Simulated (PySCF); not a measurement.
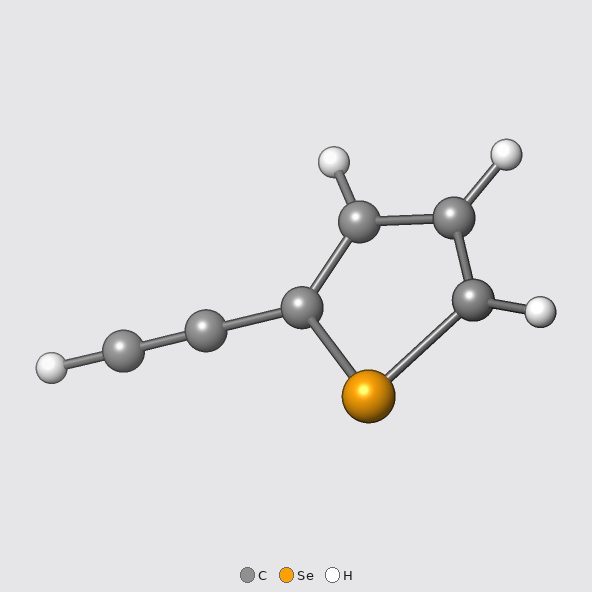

The geometry was computed by an optimisation with GFN2-xTB. No frequency run is at hand to confirm it as a minimum. Properties computed with CAM-B3LYP/def2-SVPD, gas phase (PySCF 2.14.0). Excitations: vertical, linear response.

Estimate the HOMO energy (Kohn–Sham orbital).

Answer. −7.75 eV.

Give the HOMO–LUMO gap at this level.

Answer. 7.38 eV.

Give the dipole moment at this level.

Answer. 0.83 D.

Give the lowest vertical singlet excitation at this level.

Answer. 4.65 eV.

The geometry is semi-empirical. Around Se such bond lengths and angles can be off by a tenth of an ångström or more and by several degrees, and values that hang on the shape move with them.

Timing: the TDDFT CAM-B3LYP/def2-SVPD run behind this (11 atoms in its input) needed 36 s on one thread (processor not recorded).
